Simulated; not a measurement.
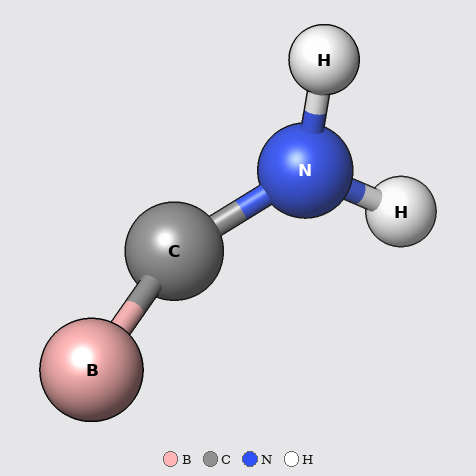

Rendered structure (ball-and-stick style). Every bond is drawn as one stick, whatever its order.

The computed structure is the end point of a PBE-D4/def2-SVP optimisation. No frequency run is at hand to confirm it as a minimum.

Description:

Formula CH₂BN. The point group is Cs. Coordination: 1 C bent; 1 N trigonal planar.

Run time: the run behind this (5 atoms in its input) took 4.1 s of wall time on 2 threads of Arm Neoverse V2. The host was shared with other jobs. The program was a development build.
